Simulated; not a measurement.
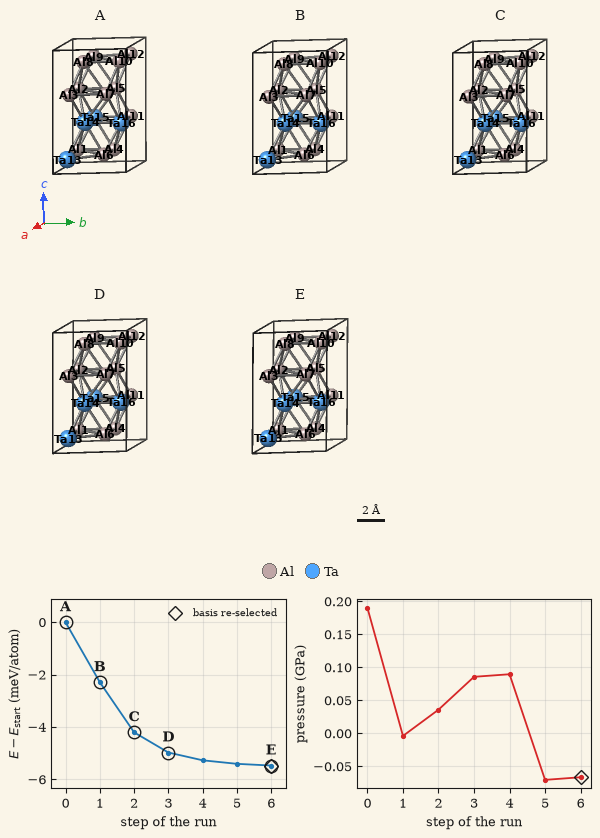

Frames of a relaxation of solid TaAl$_{3}$ (a generated structure, set up in P1) (coarse preliminary run), marked on the history of the run. Style: ball-and-stick. Shown: the cell of the calculation, slightly off an axis.

Case: elements placed on the hcp lattice with like neighbours, relaxed further on a centred mesh.

Computed with DFT PBE, scalar-relativistic, plane waves, PAW. (plane-wave cutoff 420 eV; k-point mesh 4 × 4 × 2; occupations gaussian; smearing width 0.1 eV; no spin polarisation; cell and atoms relaxed; force threshold 0.04 eV/Å; at most 25 steps)

**Describe the path.**

The energy falls by 5.5 meV per atom in 5 accepted moves (6 points after the start). The largest force component goes from 0.21 to 0.026 eV/Å. The pressure goes from 0.19 to −0.07 GPa. At 1 point the geometry stayed and the basis and grid were re-selected for the new cell (energy shift of 0.1 meV per atom at most each time). The atom that moves furthest relative to the cell is Ta13 (0.12 Å roughly along [0 3 1]). By element the largest moves are Ta 0.12 Å, Al 0.10 Å. Cell: a 5.685 → 5.781 Å (+1.7 %), b 5.705 → 5.781 Å (+1.3 %), c 9.486 → 9.242 Å (−2.6 %), α 91.0° → 90.1°, β 89.6° → 90.0°, γ 119.5° → 120.0°. Volume −0.1 %. Among the contacts that change: Ta13–Ta14 3.204 → 3.021 Å, Al7–Al8 2.964 → 2.797 Å, Al1–Al9 3.067 → 2.917 Å, Al5–Al9 2.937 → 2.796 Å. Within 0.06 Å the space group is P1 at the start and P3m1 at the end; at a tighter tolerance small leftover displacements or strains of the cell lower it. Cost: 62 s on 4 threads of Arm Neoverse V1 (shared host), peak memory 0.79 GiB. From step 0 to 1: Ta16 moves most (0.07 Å), volume +0.3 %, energy −2.3 meV per atom. From step 1 to 2: Al1 moves most (0.03 Å), volume −0.3 %, energy −1.9 meV per atom. From step 2 to 3: Ta13 moves most (0.06 Å), volume −0.2 %, energy −0.8 meV per atom. From step 3 to 6: Al12 moves most (0.03 Å), energy −0.5 meV per atom.

| step | E − E(0), meV/atom | largest force component, eV/Å | pressure, GPa | volume, Å³/atom | note |
| --- | --- | --- | --- | --- | --- |
| 0 | 0.00 | 0.2144 | 0.19 | 16.726 |  |
| 1 | -2.29 | 0.3388 | 0.00 | 16.772 |  |
| 2 | -4.20 | 0.1153 | 0.04 | 16.727 |  |
| 3 | -4.97 | 0.0966 | 0.09 | 16.695 |  |
| 4 | -5.27 | 0.0465 | 0.09 | 16.685 |  |
| 5 | -5.40 | 0.0263 | -0.07 | 16.711 |  |
| 6 | -5.47 | 0.0264 | -0.07 | 16.711 | same geometry, new basis |
